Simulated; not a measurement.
**CH3ClMoOS2: density, localisation and related maps**

The calculation's input:

```
crystal:
  periodic: [false, false, false]
  atoms:
    - {symbol: C, position_ang: [0.988648, -0.538338, 1.155678]}
    - {symbol: O, position_ang: [-0.243982, -0.371849, 0.499944]}
    - {symbol: Mo, position_ang: [-0.950154, 0.418859, -0.982149]}
    - {symbol: S, position_ang: [-1.880471, -1.036160, -2.173726]}
    - {symbol: S, position_ang: [0.619226, 1.275617, -2.072642]}
    - {symbol: Cl, position_ang: [-2.435309, 2.009369, -0.422341]}
    - {symbol: H, position_ang: [1.754603, 0.094635, 0.699886]}
    - {symbol: H, position_ang: [1.286420, -1.587530, 1.089952]}
    - {symbol: H, position_ang: [0.861008, -0.264605, 2.205388]}
basis:
  gaussian: {orbitals: def2-TZVPP}
hamiltonian: {xc: pbe0, dispersion: d4}
output: {orbitals: {seedname: orbitals}}
```

Command:

```sh
dft run in.yaml --threads 4 --pin off --events-out ev --progress --plain --max-ram 11315MiB
```

Geometry: PBE0-D4/def2-TZVP; core potentials replace the inner electrons of Mo.

These are results of an electronic-structure code, RKS PBE0-D4/def2-TZVPP, not measurements.

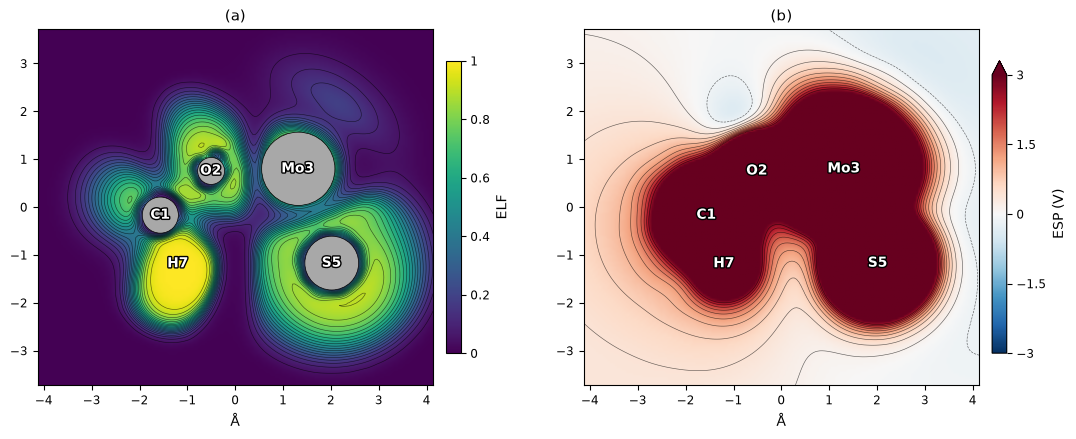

Figure 1. (a) electron localisation function; (b) molecular electrostatic potential on the plane of atoms C1, O2 and Mo3. Grey discs cover the atomic cores in the ELF map.

Q: Read the bonding off the picture.

A: Atoms in the plane: C, O, Mo, S and H. C–O (1.41 Å): the ELF peaks at about 0.85 between the atoms, as expected for a polar covalent bond. Mo–O (1.82 Å): the ELF peaks at about 0.80 in the valence shell of O, 0.5 Å from its nucleus, and drops to about 0.25 between the two atoms. Mo–S (2.09 Å): the ELF peaks at about 0.70 in the valence shell of S, 0.8 Å from its nucleus, and is about 0.50 at the midpoint. C–H (1.09 Å): the ELF climbs to about 1 towards the hydrogen, as it does in any bond to H; an ordinary covalent bond to hydrogen. Outside the dense part of the molecule the potential is most negative (−0.4 V) near S4, which lies off the plane.

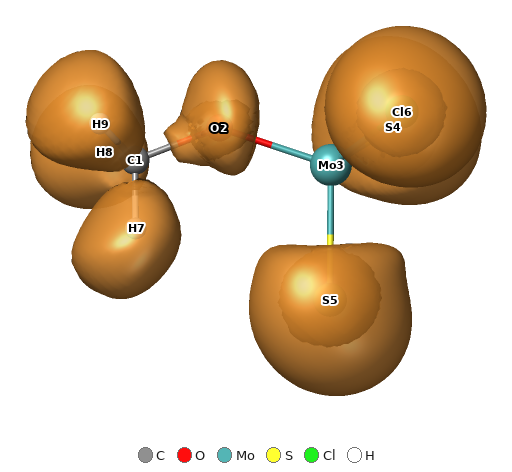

Figure 2. Isosurface of the ELF at 0.75 (orange), seen from one side. Core shells and regions of very low density are left out.

Q: What do the ELF domains correspond to?

A: At this value the surface marks out three regions around hydrogen nuclei, one region on O in which the atom's valence shell and bonds are merged, two rings or bowls of non-bonding electrons around S and one region wrapped around Cl (its valence shell).

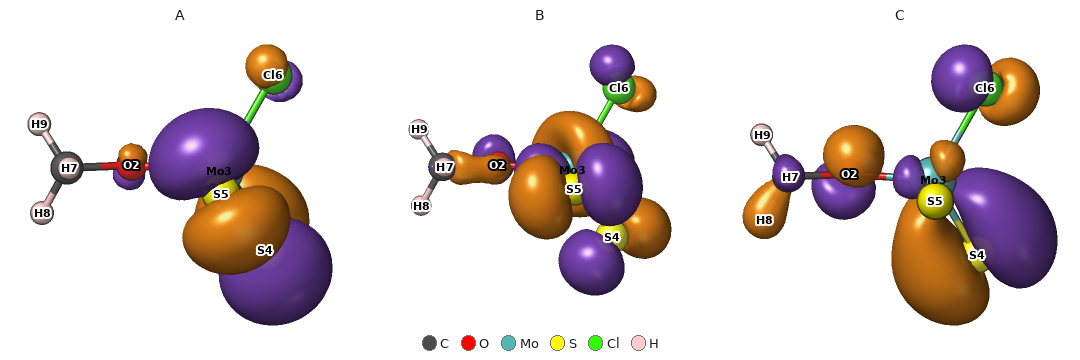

Figure 3. Three frontier orbitals at ±0.1 Å⁻³ᐟ² (orange and purple are the two phases), in no order.

Q: Which picture is the HOMO−1, the HOMO and the LUMO?

A: C is the HOMO−1 (−8.09 eV). By Hirshfeld shares it lies mainly on S4 (about 60 %), Mo3 (about 15 %), O2 (about 10 %) and Cl6 (about 10 %). A is the HOMO (−7.35 eV). Its weight (Hirshfeld) is mainly on S4 (about 45 %), S5 (about 40 %) and Mo3 (about 10 %); largely a combination of lone pairs on S4 and S5. B is the LUMO (−3.22 eV). Its weight (Hirshfeld) is mainly on Mo3 (about 50 %), S5 (about 25 %) and S4 (about 15 %).

Q: What is the HOMO–LUMO gap?

A: 4.13 eV between the orbital energies.

Timing: the PBE0-D4/def2-TZVPP single point behind this (9 atoms in its input) took 2.5 s of wall time on 4 threads of AMD EPYC 9R45. The host was shared, so the time is rough. The program was a development build.
